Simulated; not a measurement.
**SrCa2Ti3O9 (perovskite [001] superlattice) (P4mm): the gap up the ladder of methods**

Aim: the gap of SrCa2Ti3O9 (perovskite [001] superlattice) (P4mm) at several levels of theory on one structure, with the time that each takes.

Program: an electronic-structure code. Level of theory: density functionals, hybrids and G0W0, plane waves, PAW. Results are calculated unless marked as measured.

The structure was built from a prototype and need not be the compound's stable phase.

**1. The starting structure**

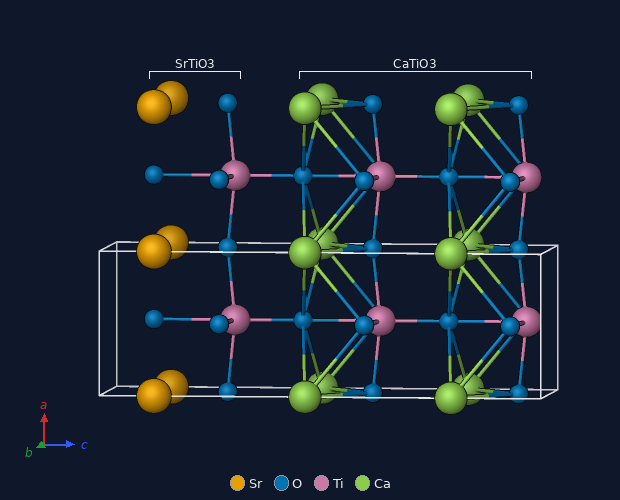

Start, viewed from the side, with the c axis across the page; strontium orange, oxygen blue, titanium pink, calcium green. 2×1×1 cells are drawn. Some periodic images of atoms are drawn too.

The structure was relaxed with LDA. The runs that relaxed it are not among those shown.

The logs state that the PAW files were generated under PBE.

**2. LDA on the 6×6×2 mesh**

Levels along a band path and on the mesh show where this functional puts the band edges.

This step: DFT, LDA, plane waves, PAW; PAW set soft_1.

input.yaml reads:

```yaml
crystal:
  lattice:
    - [3.8045773291, 0.0, 0.0]
    - [0.0, 3.8045773291, 0.0]
    - [0.0, 0.0, 11.6835785208]
  atoms:
    - { symbol: Sr, position: [0.0, 0.0, 0.0980510756] }
    - { symbol: O, position: [0.5, 0.5, 0.0785108879] }
    - { symbol: Ti, position: [0.5, 0.5, 0.2624136497] }
    - { symbol: O, position: [0.5, 0.0, 0.2457860363] }
    - { symbol: O, position: [0.0, 0.5, 0.2457860363] }
    - { symbol: Ca, position: [0.0, 0.0, 0.4401599465] }
    - { symbol: O, position: [0.5, 0.5, 0.4164249785] }
    - { symbol: Ti, position: [0.5, 0.5, 0.5917414226] }
    - { symbol: O, position: [0.5, 0.0, 0.5744821911] }
    - { symbol: O, position: [0.0, 0.5, 0.5744821911] }
    - { symbol: Ca, position: [0.0, 0.0, 0.771176202] }
    - { symbol: O, position: [0.5, 0.5, 0.7467904033] }
    - { symbol: Ti, position: [0.5, 0.5, 0.9228523167] }
    - { symbol: O, position: [0.5, 0.0, 0.9052151201] }
    - { symbol: O, position: [0.0, 0.5, 0.9052151201] }
kpoints:
  mp_grid: { grid: [6, 6, 2] }
  band_path:
    path:
      - [[0.0, 0.0, 0.0], [0.0, 0.5, 0.0], [0.5, 0.5, 0.0], [0.0, 0.0, 0.0], [0.0, 0.0, 0.5], [0.0, 0.5, 0.5], [0.5, 0.5, 0.5], [0.0, 0.0, 0.5]]
      - [[0.0, 0.5, 0.0], [0.0, 0.5, 0.5]]
      - [[0.5, 0.5, 0.0], [0.5, 0.5, 0.5]]
    npoints: 10
hamiltonian:
  xc: lda
  pseudopotentials: { kind: paw, paw: { folder: soft_1 }, xc_functional: pbe }
scf:
  occupations: { method: fermi_dirac, width: 0.02 }
  n_extra_bands: 9
output:
  eigenvalues: true
  write_density: true
  write_potential: true
  elf: true
  volumetric_format: npy
```

Run with:

```sh
dft run input.yaml --threads 4 --pin off --max-ram 17510MiB --backend cpu --events-out ev --progress --plain --runs-dir out
```

Numbers of over 12 decimals in the logs are rounded to 6 here.

Log:

```text
scf.n_extra_bands = 9 over 60 filled bands (N_el = 120.0): the run solves 69 bands
Engine: dft, aarch64-unknown-linux-gnu
Pseudopotentials: kind: paw
Pseudopotential: Sr, paw, valence charge 10, recommended cutoff 420 eV (normal), soft_1/Sr.paw
Pseudopotential: O, paw, valence charge 6, recommended cutoff 420 eV (normal), soft_1/O.paw
Pseudopotential: Ti, paw, valence charge 12, recommended cutoff 420 eV (normal), soft_1/Ti.paw
Pseudopotential: Ca, paw, valence charge 10, recommended cutoff 420 eV (normal), soft_1/Ca.paw
Functional definition: SPW92
  exchange = slater_x
  correlation = pw_c
Crystal: 15 atoms, lattice volume = 169.118 Å³
Basis set: ecut = 420 eV, 3295 PW (Γ)
Bands: 69, of which v1, the nominal top of the filled ones, is band 60 counted from 1 (59 counted from 0)
Symmetry: 8 space group operations
Space group: P4mm (ITA 99), of the structure as read, at distance tolerance 5.5e-5 Å
k-points: 20 of 72
Non-local potential: Sr, projectors of the file, l = 0: 3, l = 1: 2, l = 2: 2
Non-local potential: O, projectors of the file, l = 0: 2, l = 1: 2, l = 2: 1
Non-local potential: Ti, projectors of the file, l = 0: 3, l = 1: 2, l = 2: 3, l = 3: 1
Non-local potential: Ca, projectors of the file, l = 0: 3, l = 1: 2, l = 2: 2
PAW form: soft (Blöchl's): semilocal exchange-correlation on the pseudo side does not see the compensation charge
PAW frozen core: Sr, regenerated for the run's functional, and the local potential with it (the file was generated under x = pbe(κ = 0.804, μ = 0.219515), c = pbe(β = 0.066725))
PAW frozen core: O, regenerated for the run's functional, and the local potential with it (the file was generated under x = pbe(κ = 0.804, μ = 0.219515), c = pbe(β = 0.066725))
PAW frozen core: Ti, regenerated for the run's functional, and the local potential with it (the file was generated under x = pbe(κ = 0.804, μ = 0.219515), c = pbe(β = 0.066725))
PAW frozen core: Ca, regenerated for the run's functional, and the local potential with it (the file was generated under x = pbe(κ = 0.804, μ = 0.219515), c = pbe(β = 0.066725))
PAW one-centre angular grid: Sr, 110 points (default); XC on 64 Gauss nodes
PAW one-centre angular grid: O, 110 points (default); XC on 64 Gauss nodes
PAW one-centre angular grid: Ti, 590 points (default); XC on 64 Gauss nodes
PAW one-centre angular grid: Ca, 110 points (default); XC on 64 Gauss nodes
Initial density: superposition of atomic densities (chi_scale 0.1, normalization cell, long waves kept (reshape's long-wave potential 0.27 eV rms))
Initial wavefunctions: pseudopotential atomic-orbital guess
Functional: x = slater, c = lda
SCF iter   1: F=—  HF=-19365.587006 eV  |F-HF|=—  |Δ(HF+E_count)|=         —  Δρ=5.61e-2  dr2=5.40e0  ethr=3.10e-3  ⟨swp⟩=12.0  Hψ=6855  notcnv=0
preconditioner: auto → Resta (q_TF=auto, 2.577 Å⁻¹)  ε∞=5.5  [insulator: Δε(μ)=1.376 eV  Ē_g=12.721 eV  σ=0.020 eV  W_gap=1.00  n_scr=56 (ndim 8)  ℏωp=27.1 eV  f_vac=0.000  D(μ)=0.00/eV (n_scr^D=0)  ε∞_Penn≈5.5]
SCF iter   2: F=—  HF=-19364.520365 eV  |F-HF|=—  |Δ(HF+E_count)|=    1.07e0  Δρ=2.83e-2  dr2=1.61e0  ethr=3.10e-3  ⟨swp⟩=2.9  Hψ=2905  notcnv=0  defer=78
SCF iter   3: F=—  HF=-19364.173575 eV  |F-HF|=—  |Δ(HF+E_count)|=   3.47e-1  Δρ=9.84e-3  dr2=1.33e-1  ethr=1.34e-3  ⟨swp⟩=3.5  Hψ=2737  notcnv=0  defer=78
SCF iter   4: F=—  HF=-19364.149206 eV  |F-HF|=—  |Δ(HF+E_count)|=   2.44e-2  Δρ=2.63e-3  dr2=9.66e-3  ethr=1.11e-4  ⟨swp⟩=4.3  Hψ=2587  notcnv=0  defer=60
SCF iter   5: F=—  HF=-19364.148880 eV  |F-HF|=—  |Δ(HF+E_count)|=   3.25e-4  Δρ=5.19e-4  dr2=4.36e-4  ethr=8.05e-6  ⟨swp⟩=3.4  Hψ=2602  notcnv=0  defer=50
SCF iter   6: F=—  HF=-19364.148917 eV  |F-HF|=—  |Δ(HF+E_count)|=   3.69e-5  Δρ=2.27e-4  dr2=7.26e-5  ethr=3.63e-7  ⟨swp⟩=2.0  Hψ=2059  notcnv=0  defer=50
SCF iter   7: F=—  HF=-19364.148925 eV  |F-HF|=—  |Δ(HF+E_count)|=   7.84e-6  Δρ=9.72e-5  dr2=1.36e-5  ethr=6.05e-8  ⟨swp⟩=2.0  Hψ=2137  notcnv=0  defer=50
SCF iter   8: F=—  HF=-19364.148922 eV  |F-HF|=—  |Δ(HF+E_count)|=   2.61e-6  Δρ=1.42e-5  dr2=5.35e-7  ethr=1.14e-8  ⟨swp⟩=2.0  Hψ=2007  notcnv=0  defer=50
SCF iter   9: F=-19364.148922 eV  HF=-19364.148922 eV  |F-HF|=3.11e-8  |Δ(HF+E_count)|=   1.14e-7  Δρ=3.94e-6  dr2=4.10e-8  ethr=8.33e-11  ⟨swp⟩=11.7  Hψ=5444  notcnv=0
SCF 1 converged in 9 iterations: F = -19364.148922 eV  dr2 = 4.10e-8
[...]
NSCF: frozen V_eff on 93 k-points
SCF converged after 9 iterations
Free energy (F): -19364.148922 eV
Harris-Foulkes:  -19364.148922 eV  (|F-HF|=3.11e-8)
Internal energy: -19364.148922 eV  (E = F + TS)
E sigma→0 (E₀):  -19364.148922 eV
Fermi energy:    10.550892 eV
--- Per-component energies (eV) ---
  E_band       = -741.384225
  E_kinetic    = 3103.313061
  E_local      = -7455.876852  (includes V_loc(G=0)·N_el)
  E_nonlocal   = 1098.877327
  E_hartree    = 2677.935870
  E_xc         = -1416.406489
  E_vxc        = -1736.203930  (∫ρ·V_xc dr)
  E_paw        = -8580.533245  (= ΣΔE_a)
  E_vpaw       = -1107.366098  (= ΣTr[D̂ρ^β])
  E_aug_tail   = 0.006937  (compensation charges beyond the density's cutoff)
  E_ewald      = -8794.176143
  E_core_change = 2.710612  (= ΣΔE_core)
  E_smearing   = -0.000000  (= −TS)
  E_closure    = -0.000000  (closes the sum)
  Σ components = -19364.148922   (vs F -19364.148922, Δ=0.00e0)
--- Band table (eV; the first three rows and the last of 20) ---
  k-point 0: bands = [... 56 lower, 8.8744, 8.9079, 9.0582, 9.0582, 11.4287, 11.6101, 11.7860, 12.1631, ... 5 higher]
  k-point 1: bands = [... 56 lower, 8.8804, 8.8804, 9.0648, 9.0648, 11.4340, 11.5979, 11.7931, 12.5249, ... 5 higher]
  k-point 2: bands = [... 56 lower, 8.5251, 8.5927, 8.7206, 8.9296, 11.9978, 12.1584, 12.2328, 12.3009, ... 5 higher]
  k-point 19: bands = [... 56 lower, 9.4190, 9.4348, 9.4348, 9.6707, 13.6909, 13.6909, 13.8305, 13.8305, ... 5 higher]
```

Wall time 31 s (4 threads of Arm Neoverse V1, shared host); peak memory 0.98 GiB; 2 min of CPU time.

This step gave:

* filled bands: 60
* gap: 1.758 eV
* valence top at: A
* conduction bottom at: Γ
* least direct gap: 2.369 eV

Over mesh and path the gap is 1.758 eV, from k = (0.500, 0.500, 0.500) to k = Γ. The least direct gap found is 2.369 eV, at k = (0.000, 0.000, 0.500).

**3. LDA+SOC on the 6×6×2 mesh**

This run has two-component orbitals with spin-orbit coupling.

This step: DFT, LDA with spin-orbit coupling, plane waves, PAW; PAW set soft_1.

input.yaml, as its differences from that of step 2:

```diff
@@ -25,17 +25,19 @@
     path:
-      - [[0.0, 0.0, 0.0], [0.0, 0.5, 0.0], [0.5, 0.5, 0.0], [0.0, 0.0, 0.0], [0.0, 0.0, 0.5], [0.0, 0.5, 0.5], [0.5, 0.5, 0.5], [0.0, 0.0, 0.5]]
-      - [[0.0, 0.5, 0.0], [0.0, 0.5, 0.5]]
-      - [[0.5, 0.5, 0.0], [0.5, 0.5, 0.5]]
-    npoints: 10
+      - [0.0, 0.0, 0.0]
+      - [0.0, 0.5, 0.0]
+      - [0.5, 0.5, 0.0]
+      - [0.0, 0.0, 0.5]
+      - [0.0, 0.5, 0.5]
+      - [0.5, 0.5, 0.5]
+    npoints: 1
 hamiltonian:
   xc: lda
-  pseudopotentials: { kind: paw, paw: { folder: soft_1 }, xc_functional: pbe }
+  pseudopotentials: { kind: paw_fr, paw: { folder: soft_1 }, xc_functional: pbe }
 scf:
-  occupations: { method: fermi_dirac, width: 0.02 }
-  n_extra_bands: 9
+  occupations: { method: fixed }
+  n_extra_bands: 18
+magnetization:
+  noncollinear: true
+  spin_orbit: true
 output:
   eigenvalues: true
-  write_density: true
-  write_potential: true
-  elf: true
-  volumetric_format: npy
```

Log:

```text
[...]
non-collinear run that drives no moment, with spin-orbit: no starting moment large enough to seed its density (crystal.atoms[].spin), no starting occupations that ask for one, no magnetisation constraint and no magnetic field, so the semilocal B_xc is pinned to zero
Crystal: 15 atoms, lattice volume = 169.118 Å³
Basis set: ecut = 420 eV, 3295 PW (Γ)
Bands: 138, of which v1, the nominal top of the filled ones, is band 120 counted from 1 (119 counted from 0)
Symmetry: 8 space group operations + 8 with time reversal
[...]
k-points: 20 of 72
Projection manifold: j_resolved (fully-relativistic pseudo-atomic orbitals)
[...]
SCF iter   1: F=—  HF=-19366.453728 eV  |F-HF|=—  |Δ(HF+E_count)|=         —  Δρ=5.62e-2  dr2=5.43e0  dr2_m=0.00e0 (ungated)  ethr=3.10e-3  |M|=0.00e0 ∫|m|=0.00e0 μB  |m|>n=0.0e0 m-floor=0.0e0 τ_xc=0.0e0  β_m=0.30  ⟨swp⟩=5.3  Hψ=11559  notcnv=0  defer=256
[...]
site 7: m = (+0.0000, +0.0000, +0.0000) μB, |m| = 0.0000 μB  (R = 0.75 Å)
[...]
site 11: m = (+0.0000, +0.0000, +0.0000) μB, |m| = 0.0000 μB  (R = 0.75 Å)
  site 12: m = (+0.0000, +0.0000, +0.0000) μB, |m| = 0.0000 μB  (R = 0.75 Å)
  site 13: m = (+0.0000, +0.0000, +0.0000) μB, |m| = 0.0000 μB  (R = 0.79 Å)
  site 14: m = (+0.0000, +0.0000, +0.0000) μB, |m| = 0.0000 μB  (R = 0.79 Å)
Free energy (F): -19365.012430 eV
[...]
Internal energy: -19365.012430 eV  (E = F + TS)
E sigma→0 (E₀):  -19365.012430 eV
Fermi energy:    9.669682 eV
[...]
--- Band table (eV; the first three rows and the last of 20) ---
  k-point 0: bands = [... 116 lower, 9.0370, 9.0370, 9.0781, 9.0781, 11.4274, 11.4274, 11.6088, 11.6088, ... 14 higher]
  k-point 1: bands = [... 116 lower, 9.0427, 9.0427, 9.0847, 9.0847, 11.4328, 11.4328, 11.5965, 11.5965, ... 14 higher]
  k-point 2: bands = [... 116 lower, 8.7186, 8.7212, 8.9179, 8.9410, 11.9923, 12.0002, 12.1553, 12.1586, ... 14 higher]
  k-point 19: bands = [... 116 lower, 9.4395, 9.4395, 9.6697, 9.6697, 13.6802, 13.6802, 13.6987, 13.6987, ... 14 higher]
[key lines of the parts left out:]
SCF converged after 11 iterations
Magnetization: |M| = 0.0000 μB,  M = (+0.0000, +0.0000, +0.0000) μB
```

It took 94 s on 4 threads; peak memory 2.4 GiB.

This step gave:

```
gap                  : 1.758 eV
valence top at       : A
conduction bottom at : Γ
least direct gap     : 2.348 eV
```

Over mesh and listed points the gap is 1.758 eV, from k = (0.500, 0.500, 0.500) to k = Γ. The least direct gap found is 2.348 eV, at k = (0.000, 0.000, 0.500). LDA+SOC against LDA: 1.758 − 1.758 = +0.000 eV, with the same mesh, set of files (read in its fully relativistic form for the spin-orbit run) and cutoff, and both edges at the same k points. The spin-orbit run sees mesh and listed points alone, so its gap is an upper bound: the coupling can move an edge off these points, the more so as this crystal has no centre of inversion, and the change over the zone, its sign included where it is small, is not known.

**4. HSE06 on the 4×4×2 mesh**

HSE06 mixes in a quarter of exact exchange at short range.

This step: DFT, HSE06, plane waves, PAW; PAW set soft_1.

input.yaml, as its differences from that of step 3:

```diff
@@ -22,3 +22,3 @@
 kpoints:
-  mp_grid: { grid: [6, 6, 2] }
+  mp_grid: { grid: [4, 4, 2] }
   band_path:
@@ -33,10 +33,7 @@
 hamiltonian:
-  xc: lda
-  pseudopotentials: { kind: paw_fr, paw: { folder: soft_1 }, xc_functional: pbe }
+  xc: hse06
+  pseudopotentials: { kind: paw, paw: { folder: soft_1 } }
 scf:
   occupations: { method: fixed }
-  n_extra_bands: 18
-magnetization:
-  noncollinear: true
-  spin_orbit: true
+  n_extra_bands: 9
 output:
```

Log:

```text
[...]
davidson cushion auto → on  (no smearing: the cushion is to keep the highest requested band from converging to the state above it; pin scf.eigensolver.cushion to override)
Crystal: 15 atoms, lattice volume = 169.118 Å³
Basis set: ecut = 420 eV, 3295 PW (Γ)
Bands: 69, of which v1, the nominal top of the filled ones, is band 60 counted from 1 (59 counted from 0)
Symmetry: 8 space group operations
[...]
k-points: 12 of 32
[...]
Fermi energy:    9.048534 eV
[...]
--- Band table (eV; the first three rows and the last of 12) ---
  k-point 0: bands = [... 56 lower, 8.2078, 8.2078, 8.3954, 8.3954, 12.4503, 12.6385, 12.8007, 13.1462, ... 5 higher]
  k-point 1: bands = [... 56 lower, 8.2113, 8.2113, 8.4007, 8.4007, 12.4567, 12.6233, 12.8097, 13.5408, ... 5 higher]
  k-point 2: bands = [... 56 lower, 7.8551, 8.0035, 8.0862, 8.1443, 13.1762, 13.6093, 13.6744, 13.7553, ... 5 higher]
  k-point 11: bands = [... 56 lower, 8.8075, 8.8109, 8.8109, 9.0485, 14.8386, 14.8386, 14.9853, 14.9853, ... 5 higher]
[key lines of the parts left out:]
Free energy (F): -19809.672292 eV
```

Run time: 2.3 min. Hardware: 4 threads; peak memory 3 GiB.

This step gave:

```yaml
gap: 3.402 eV
valence_top_at: A
conduction_bottom_at: Γ
least_direct_gap: 4.055 eV
exact_exchange_fraction: 0.25
```

Over mesh and listed points the gap is 3.402 eV, from k = (0.500, 0.500, 0.500) to k = Γ. The least direct gap found is 4.055 eV, at k = Γ. HSE06 against LDA: 3.402 − 1.758 = +1.644 eV. The runs also differ in mesh (6×6×2 and 4×4×2), so how much of this comes from the functional alone is not known.

[end of part 1 of 2]

[Paths, hosts, dates, memory and timing lines, banners, echoed tables and standing remarks are left out of the program output.]

[Logs are printed without paths, hosts, clocks, repeated set-up lines and the standing remarks that a program may print on its own settings, such as how far it seeks lower states.]

[Runs of the session that timed out or met a known fault of the program may be left out.]

[Cells called generated may have been cut or substituted from an entry of the Crystallography Open Database or the Materials Project.]

[Hosts, paths, dates, database ids (printed as entryN), source tags and the programs' standing remarks are cut or masked in the printed files.]

[Where an RPA ε∞ is given, it is that of the G0W0 mesh and is not shown converged in it. Names of k-points follow the symmetry that the program found, which can be lower than the space group named. Band edges on a path are those of the sampled points; other points can move an edge, and change direct to indirect where valleys lie close.]

[Hybrid gaps are those of their k-mesh and are not shown converged in it.]
